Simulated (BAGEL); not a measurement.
# ScHClOF (SMILES [OH][Sc]([F])[Cl]): HF/3-21G (density fitting with qzvpp-jkfit)

Aim: the vertical ionisation energy of ScHClOF at HF/3-21G (density fitting with qzvpp-jkfit), from 2 runs. 

The calculation is run with BAGEL 1.2.2.

1 further run of the same task is left out (set aside as unsound or not needed).

### 1 The structure to begin with

The species is ScHClOF (5 atoms), meant as a singlet with charge 0. SMILES: `[OH][Sc]([F])[Cl]`. Geometry: relaxed at PBE0-D4/def2-TZVP. This is one conformer, not always the lowest.

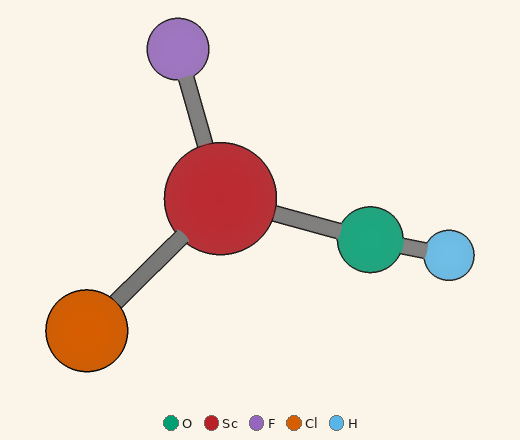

The structure, seen from a chosen angle (oxygen teal, scandium red, fluorine purple, chlorine orange, hydrogen blue).

### 2 The energy at HF/3-21G (density fitting with qzvpp-jkfit)

job.json

```json
{ "bagel": [

{
  "title": "molecule",
  "basis": "3-21g.json",
  "df_basis": "qzvpp-jkfit",
  "angstrom": "true",
  "geometry": [
    { "atom": "O", "xyz": [    0.602300,    1.127100,    0.369300 ] },
    { "atom": "Sc", "xyz": [   -0.174200,   -0.471500,   -0.099900 ] },
    { "atom": "F", "xyz": [    0.583700,   -2.027300,    0.509300 ] },
    { "atom": "Cl", "xyz": [   -2.064600,   -0.547800,   -1.426800 ] },
    { "atom": "H", "xyz": [    1.052800,    1.919500,    0.648000 ] }
  ]
},
{ "title": "hf" },
{ "title": "print", "file": "orbitals.molden", "orbitals": "true" }

]}
```

The basis set 3-21G is read from a file made from the Basis Set Exchange's data (not shown).

Started as:

```sh
$ BAGEL_NUM_THREADS=1 BAGEL job.json > job.out
```

What it wrote:

```text
* using 1 threads per process

  ===============================================================
  ===============================================================

  *** Geometry ***

  { "atom" : "O", "xyz" : [      1.138182,      2.129910,      0.697876 ] },
  { "atom" : "Sc", "xyz" : [     -0.329190,     -0.891006,     -0.188784 ] },
  { "atom" : "F", "xyz" : [      1.103033,     -3.831042,      0.962438 ] },
  { "atom" : "Cl", "xyz" : [     -3.901529,     -1.035192,     -2.696261 ] },
  { "atom" : "H", "xyz" : [      1.989504,      3.627329,      1.224543 ] },

  Number of auxiliary basis functions:      564

  Since a DF basis is specified, we compute 2- and 3-index integrals:
    o Being stored without compression. Storage requirement is 0.016 GB

  Number of basis functions:       60
  Number of electrons      :       56

    * METHOD: MOLECULE                             0.25

  *** RHF ***

  === Nuclear Repulsion ===
   250.6747940420

      * DIIS with orbital gradients will be used.

  === RHF iteration (3-21g.json) ===
      0      -1387.25827029          0.03086655           0.07
      1      -1387.41530728          0.02347373           0.06
      2      -1387.54095195          0.00089799           0.06
      3      -1387.54149962          0.00027231           0.06
      4      -1387.54155937          0.00009129           0.06
      5      -1387.54156615          0.00002712           0.06
      6      -1387.54156675          0.00001072           0.06
      7      -1387.54156680          0.00000326           0.06
      8      -1387.54156681          0.00000148           0.06
      9      -1387.54156681          0.00000055           0.06
     10      -1387.54156681          0.00000017           0.06
     11      -1387.54156681          0.00000007           0.06
     12      -1387.54156681          0.00000003           0.06
     13      -1387.54156681          0.00000001           0.06
     14      -1387.54156681          0.00000001           0.06
    * SCF iteration converged.

    * Permanent dipole moment:
           (   -1.178702,    -0.965924,    -0.782313) a.u.

    * METHOD: HF                                   1.09

    * METHOD: PRINT                                0.01

  ===============================================================
```

Run time: 1.6 s. Hardware: 1 thread of Intel Xeon Platinum 8488C (Sapphire Rapids), shared host; peak memory 0.11 GiB.

### 3 The doublet cation

input.json

```json
{ "bagel" : [

{
  "title" : "molecule",
  "basis" : "3-21g.json",
  "df_basis" : "qzvpp-jkfit",
  "angstrom" : "true",
  "geometry" : [
    { "atom" : "O", "xyz" : [    0.602300,    1.127100,    0.369300 ] },
    { "atom" : "Sc", "xyz" : [   -0.174200,   -0.471500,   -0.099900 ] },
    { "atom" : "F", "xyz" : [    0.583700,   -2.027300,    0.509300 ] },
    { "atom" : "Cl", "xyz" : [   -2.064600,   -0.547800,   -1.426800 ] },
    { "atom" : "H", "xyz" : [    1.052800,    1.919500,    0.648000 ] }
  ]
},
{
  "title" : "uhf",
  "charge" : 1,
  "nopen" : 1
},
{
  "title" : "print",
  "file" : "orbitals.molden",
  "orbitals" : "true"
}

]}
```

The basis set 3-21G is read from a file made from the Basis Set Exchange's data (not shown).

Started as:

```sh
$ BAGEL_NUM_THREADS=1 BAGEL input.json > input.out
```

What it wrote:

```text
* using 1 threads per process

  ===============================================================
  ===============================================================

  *** Geometry ***

  { "atom" : "O", "xyz" : [      1.138182,      2.129910,      0.697876 ] },
  { "atom" : "Sc", "xyz" : [     -0.329190,     -0.891006,     -0.188784 ] },
  { "atom" : "F", "xyz" : [      1.103033,     -3.831042,      0.962438 ] },
  { "atom" : "Cl", "xyz" : [     -3.901529,     -1.035192,     -2.696261 ] },
  { "atom" : "H", "xyz" : [      1.989504,      3.627329,      1.224543 ] },

  Number of auxiliary basis functions:      564

  Since a DF basis is specified, we compute 2- and 3-index integrals:
    o Being stored without compression. Storage requirement is 0.016 GB

  Number of basis functions:       60
  Number of electrons      :       56

    * METHOD: MOLECULE                             0.25

  *** Open-shell HF ***

  === Nuclear Repulsion ===
   250.6747940420

      * DIIS with orbital gradients will be used.

  === UHF iteration (3-21g.json) ===
      0      -1386.85636996          0.06251299           0.13
      1      -1386.95620429          0.05873507           0.12
      2      -1387.05066887          0.04186403           0.13
      3      -1387.15253380          0.00149203           0.13
      4      -1387.15313883          0.00064775           0.12
      5      -1387.15329461          0.00031902           0.12
      6      -1387.15335604          0.00013299           0.13
      7      -1387.15337657          0.00005949           0.13
      8      -1387.15338377          0.00003959           0.12
      9      -1387.15338661          0.00003424           0.12
     10      -1387.15338916          0.00002957           0.12
     11      -1387.15339191          0.00002224           0.13
     12      -1387.15339369          0.00001317           0.12
     13      -1387.15339440          0.00000549           0.12
     14      -1387.15339469          0.00000257           0.12
     15      -1387.15339484          0.00000142           0.12
     16      -1387.15339490          0.00000087           0.12
     17      -1387.15339493          0.00000046           0.12
     18      -1387.15339493          0.00000034           0.12
     19      -1387.15339493          0.00000027           0.12
     20      -1387.15339493          0.00000022           0.12
     21      -1387.15339493          0.00000019           0.12
     22      -1387.15339493          0.00000014           0.12
     23      -1387.15339493          0.00000007           0.12
     24      -1387.15339493          0.00000003           0.11
     25      -1387.15339493          0.00000002           0.12
     26      -1387.15339493          0.00000001           0.12
     27      -1387.15339493          0.00000001           0.12
    * SCF iteration converged.

    * S^2 (UHF) is 0.7511

    * Permanent dipole moment:
           (    0.993409,    -0.962396,     0.746506) a.u.

    * METHOD: UHF                                  3.59

    * METHOD: PRINT                                0.01

  ===============================================================
```

It took 4.2 s on 1 thread of Intel Xeon Platinum 8488C (Sapphire Rapids), shared host; peak memory 0.11 GiB.

### 4 Summary of results

At HF/3-21G (density fitting with qzvpp-jkfit):

```
                                          quantity           value
                     singlet ScHClOF: total energy  -1387.54157 Eh
                    singlet ScHClOF: dipole moment          4.35 D
                      singlet ScHClOF: HOMO energy       -11.99 eV
                      singlet ScHClOF: LUMO energy         0.58 eV
                    singlet ScHClOF: HOMO–LUMO gap        12.57 eV
                      doublet cation: total energy  -1387.15339 Eh
                              doublet cation: ⟨S²⟩           0.751
vertical ionisation energy (to the doublet cation)       10.563 eV
```

**Reading.** Removing an electron at fixed nuclei costs 10.56 eV (244 kcal/mol). −ε(HOMO) before ionisation, 11.99 eV, is 1.43 eV above this ionisation energy.
